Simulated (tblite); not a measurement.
## C$_{7}$H$_{11}$FSi: geometry relaxation

System: C$_{7}$H$_{11}$FSi.
Method: GFN2-xTB geometry optimisation, gas phase (tblite 0.8.0).

It belongs to a series of runs on one base structure; here: constitutional isomer.

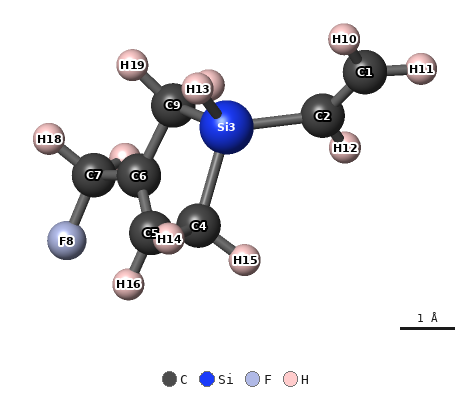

Figure 1. The structure as given in the input (ball-and-stick view, seen at a tilt; atoms are numbered from 1 in the order of the input). Bond lengths as drawn: C–C 1.35 to 1.53 Å, C–F 1.35 Å, C–H 1.07 to 1.10 Å, C–Si 1.83 to 1.93 Å and H–Si 1.49 Å.

The input
```
{"job": {"kind": "relax", "xc": "GFN2-xTB", "basis": "xTB"}, "charge": 0, "multiplicity": 1}
C      3.697700     0.044500    -0.034100
C      2.418800    -0.070600    -0.463300
Si     0.965700    -0.365300     0.617200
C     -0.205100    -1.716500    -0.078500
C     -1.491800    -1.004700    -0.390900
C     -1.585700     0.322700    -0.169100
C     -2.792500     1.162300    -0.447100
F     -3.799500     0.419100    -0.962900
C     -0.362900     1.020500     0.419800
H      3.961800    -0.017000     1.020600
H      4.490500     0.213300    -0.746100
H      2.195500    -0.009300    -1.511800
H      1.301800    -0.584100     2.051900
H     -0.373000    -2.493900     0.685300
H      0.216400    -2.173000    -0.966300
H     -2.325100    -1.564500    -0.802500
H     -2.557700     1.952400    -1.159600
H     -3.164300     1.611300     0.478800
H     -0.598900     1.458000     1.403400
H      0.003100     1.805200    -0.249600
```

The first line tells a small driver script what to run in tblite; the rest is the geometry in Å.

Run on 1 CPU thread, shared host.

Run as:
```bash
OMP_NUM_THREADS=1 python <driver script> task.json out
```

Log
```
step      E/eV     max force
  0    -734.15286    2.203
  1    -734.22859    1.681
  2    -734.26954    0.301
  3    -734.28105    0.270
  4    -734.29310    0.276
  5    -734.29707    0.188
  6    -734.30109    0.159
  7    -734.30437    0.218
  8    -734.30694    0.103
  9    -734.30781    0.068
 10    -734.30814    0.056
 11    -734.30833    0.041
 12    -734.30855    0.040
 13    -734.30873    0.032
 14    -734.30884    0.018
 15    -734.30889    0.016
 16    -734.30894    0.018
 17    -734.30902    0.025
 18    -734.30911    0.026
 19    -734.30921    0.029
 20    -734.30930    0.028
 21    -734.30940    0.026
 22    -734.30948    0.025
 23    -734.30955    0.016
 24    -734.30959    0.015
 25    -734.30963    0.017
 26    -734.30968    0.021
 27    -734.30972    0.017
 28    -734.30975    0.012
 29    -734.30976    0.010
 30    -734.30978    0.011
 31    -734.30980    0.014
 32    -734.30983    0.012
 33    -734.30985    0.014
 34    -734.30987    0.012
 35    -734.30990    0.014
 36    -734.30993    0.014
 37    -734.30995    0.008
```

Trajectory as extended XYZ (Å, eV, eV/Å), 5 of the 38 frames kept, from step=0 to step=37
```
20
Properties=species:S:1:pos:R:3:forces:R:3 step=0 energy=-734.15286
C     3.6977    0.0445   -0.0341   -1.4340  -0.0910  -0.5140
C     2.4188   -0.0706   -0.4633    2.1340   0.1540   0.5230
Si    0.9657   -0.3653    0.6172   -1.1910  -0.0830   0.9160
C    -0.2051   -1.7165   -0.0785   -0.0530   0.2560   0.6000
C    -1.4918   -1.0047   -0.3909   -0.0660   1.1780   0.1360
C    -1.5857    0.3227   -0.1691    0.9770  -1.1250   0.1470
C    -2.7925    1.1623   -0.4471    0.5190  -0.0890   0.3850
F    -3.7995    0.4191   -0.9629   -0.5660  -0.2430  -0.3100
C    -0.3629    1.0205    0.4198   -0.1060  -0.3710   0.0610
H     3.9618   -0.0170    1.0206   -0.1330   0.0160  -0.4750
H     4.4905    0.2133   -0.7461    0.1170  -0.0070   0.1630
H     2.1955   -0.0093   -1.5118    0.2100   0.0840  -0.3690
H     1.3018   -0.5841    2.0519   -0.0180   0.0480  -0.3360
H    -0.3730   -2.4939    0.6853   -0.0360   0.1010  -0.4870
H     0.2164   -2.1730   -0.9663   -0.1410  -0.2820  -0.1170
H    -2.3251   -1.5645   -0.8025    0.1700   0.0560   0.0680
H    -2.5577    1.9524   -1.1596    0.0140   0.1860  -0.2030
H    -3.1643    1.6113    0.4788   -0.0660   0.1020   0.1200
H    -0.5989    1.4580    1.4034   -0.0470   0.0530  -0.5080
H     0.0031    1.8052   -0.2496   -0.2860   0.0550   0.2000
20
Properties=species:S:1:pos:R:3:forces:R:3 step=9 energy=-734.30781
C     3.6887    0.0472   -0.0533    0.0090  -0.0050   0.0100
C     2.4367   -0.0741   -0.4631   -0.0210   0.0070   0.0040
Si    0.9451   -0.3650    0.6476   -0.0430   0.0370  -0.0070
C    -0.2052   -1.7157   -0.0596   -0.0300  -0.0070  -0.0130
C    -1.4759   -0.9904   -0.3819   -0.0050  -0.0300   0.0000
C    -1.5579    0.3114   -0.1553    0.0310  -0.0140   0.0200
C    -2.7694    1.1500   -0.4348    0.0240  -0.0190  -0.0010
F    -3.8022    0.4178   -0.9683    0.0010  -0.0100   0.0070
C    -0.3655    1.0179    0.4282    0.0260   0.0060   0.0190
H     3.9486   -0.0177    0.9894    0.0090  -0.0070   0.0320
H     4.5102    0.2144   -0.7327    0.0130   0.0050  -0.0060
H     2.2397    0.0014   -1.5267   -0.0030   0.0020  -0.0240
H     1.3077   -0.5825    2.0571   -0.0020   0.0200  -0.0650
H    -0.4099   -2.5222    0.6455   -0.0090   0.0030   0.0050
H     0.1821   -2.1949   -0.9613    0.0060   0.0130   0.0170
H    -2.3005   -1.5510   -0.7960   -0.0090  -0.0090  -0.0110
H    -2.5439    1.9425   -1.1601    0.0230   0.0130   0.0020
H    -3.1526    1.6069    0.4869    0.0050   0.0060   0.0090
H    -0.6400    1.4941    1.3708   -0.0100   0.0050  -0.0130
H    -0.0410    1.8206   -0.2376   -0.0140  -0.0190   0.0130
20
Properties=species:S:1:pos:R:3:forces:R:3 step=18 energy=-734.30911
C     3.6875    0.0466   -0.0506   -0.0110  -0.0080  -0.0030
C     2.4366   -0.0710   -0.4661   -0.0040   0.0030  -0.0030
Si    0.9418   -0.3621    0.6396   -0.0060   0.0160   0.0060
C    -0.2083   -1.7177   -0.0592    0.0010   0.0000  -0.0020
C    -1.4785   -0.9939   -0.3824    0.0000  -0.0050   0.0010
C    -1.5587    0.3074   -0.1523    0.0130  -0.0090   0.0050
C    -2.7660    1.1488   -0.4322    0.0070  -0.0030  -0.0010
F    -3.7990    0.4176   -0.9665   -0.0120   0.0200   0.0050
C    -0.3690    1.0181    0.4296    0.0220  -0.0020   0.0060
H     3.9455   -0.0212    0.9927   -0.0050  -0.0040   0.0250
H     4.5111    0.2133   -0.7274    0.0200   0.0050  -0.0080
H     2.2446    0.0052   -1.5309    0.0020   0.0070  -0.0130
H     1.3125   -0.5744    2.0444    0.0070   0.0040  -0.0020
H    -0.4123   -2.5223    0.6485    0.0020   0.0050   0.0010
H     0.1831   -2.1966   -0.9585   -0.0070  -0.0080   0.0000
H    -2.3034   -1.5521   -0.7996   -0.0020  -0.0080  -0.0020
H    -2.5327    1.9406   -1.1566   -0.0110   0.0020   0.0030
H    -3.1466    1.6079    0.4901   -0.0080  -0.0020  -0.0130
H    -0.6451    1.4966    1.3704    0.0020  -0.0100  -0.0030
H    -0.0480    1.8200   -0.2380   -0.0100  -0.0020  -0.0020
20
Properties=species:S:1:pos:R:3:forces:R:3 step=28 energy=-734.30975
C     3.6866    0.0438   -0.0478   -0.0030   0.0010   0.0000
C     2.4387   -0.0660   -0.4747    0.0000  -0.0020  -0.0010
Si    0.9439   -0.3597    0.6300   -0.0040   0.0050   0.0020
C    -0.2078   -1.7198   -0.0585   -0.0040   0.0040   0.0000
C    -1.4794   -0.9980   -0.3823   -0.0060   0.0030  -0.0010
C    -1.5617    0.3032   -0.1520    0.0020   0.0010   0.0000
C    -2.7663    1.1499   -0.4310    0.0020  -0.0030   0.0030
F    -3.8062    0.4283   -0.9649    0.0060  -0.0010  -0.0010
C    -0.3715    1.0152    0.4278    0.0030   0.0040  -0.0020
H     3.9316   -0.0303    0.9987    0.0040  -0.0050   0.0050
H     4.5186    0.2121   -0.7144    0.0050   0.0010  -0.0020
H     2.2530    0.0169   -1.5401    0.0060   0.0050  -0.0050
H     1.3252   -0.5635    2.0333    0.0010  -0.0050   0.0000
H    -0.4096   -2.5182    0.6568    0.0000   0.0030   0.0000
H     0.1794   -2.2068   -0.9553   -0.0020  -0.0010   0.0030
H    -2.3023   -1.5585   -0.8005   -0.0070  -0.0020   0.0010
H    -2.5287    1.9423   -1.1537   -0.0100  -0.0070   0.0020
H    -3.1447    1.6104    0.4915    0.0020  -0.0020  -0.0030
H    -0.6447    1.4892    1.3716   -0.0020  -0.0040  -0.0010
H    -0.0592    1.8203   -0.2395    0.0050   0.0060   0.0000
20
Properties=species:S:1:pos:R:3:forces:R:3 step=37 energy=-734.30995
C     3.6885    0.0416   -0.0459    0.0000   0.0020   0.0000
C     2.4422   -0.0631   -0.4787    0.0000  -0.0010   0.0020
Si    0.9456   -0.3581    0.6237   -0.0080   0.0020   0.0010
C    -0.2096   -1.7189   -0.0573   -0.0030  -0.0010  -0.0030
C    -1.4815   -0.9979   -0.3815    0.0010   0.0070  -0.0020
C    -1.5614    0.3041   -0.1554   -0.0010   0.0040   0.0040
C    -2.7678    1.1492   -0.4317    0.0010  -0.0020   0.0010
F    -3.8068    0.4251   -0.9640    0.0030   0.0020   0.0020
C    -0.3711    1.0163    0.4247   -0.0020   0.0020   0.0000
H     3.9291   -0.0402    1.0010    0.0040  -0.0040   0.0060
H     4.5236    0.2132   -0.7077    0.0070  -0.0010  -0.0040
H     2.2621    0.0270   -1.5445   -0.0040   0.0040   0.0000
H     1.3292   -0.5652    2.0262    0.0000   0.0010  -0.0020
H    -0.4108   -2.5129    0.6629    0.0010  -0.0010   0.0010
H     0.1750   -2.2111   -0.9521    0.0000  -0.0050  -0.0020
H    -2.3063   -1.5593   -0.7955    0.0040   0.0040   0.0020
H    -2.5347    1.9426   -1.1546   -0.0030  -0.0060   0.0030
H    -3.1448    1.6081    0.4922   -0.0010  -0.0030  -0.0070
H    -0.6461    1.4842    1.3710    0.0040   0.0000   0.0010
H    -0.0595    1.8260   -0.2375   -0.0030  -0.0030  -0.0030
```

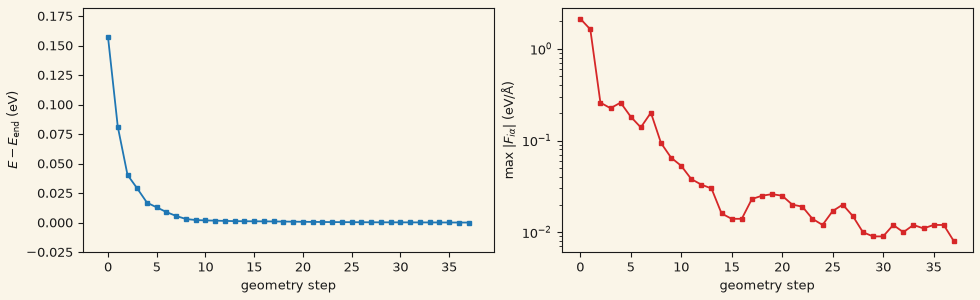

Figure 2. Progress of the relaxation, step by step (steps are counted from 0).

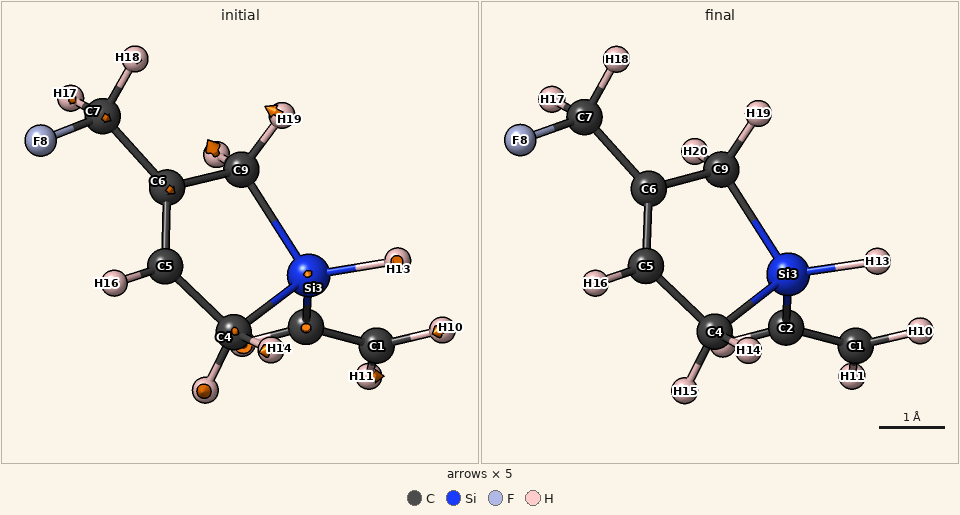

Figure 3. Before (left) and after (right) the relaxation, at one scale (ball-and-stick view, seen at a tilt). The orange arrows give the displacements, magnified 5 times. H12 moves most after the best rigid fit: 0.083 Å. Largest moves by element: H 0.083 Å, C 0.034 Å, Si 0.022 Å, F 0.009 Å. Among the contacts that change: C2–Si3 1.835 → 1.882 Å, C1–C2 1.354 → 1.323 Å, C6–C9 1.526 → 1.504 Å, Si3–H13 1.490 → 1.469 Å. Among the angles that change: Si3–C9–H20 110.3° → 113.5°, H19–C9–H20 109.4° → 106.3°, Si3–C9–H19 109.9° → 113.0°. Over 37 geometry steps the energy falls by 0.157 eV. Largest force component: 2.1 eV/Å at the start, 0.008 eV/Å at the end. (Atoms are counted from 1 in the order of the input.)

Key numbers

- outcome: converged
- total energy: −734.3100 eV
- wall time: 0.52 s
- peak memory: 0.18 GiB

Hardware: one thread of Arm Neoverse N1. The machine was shared with other jobs.
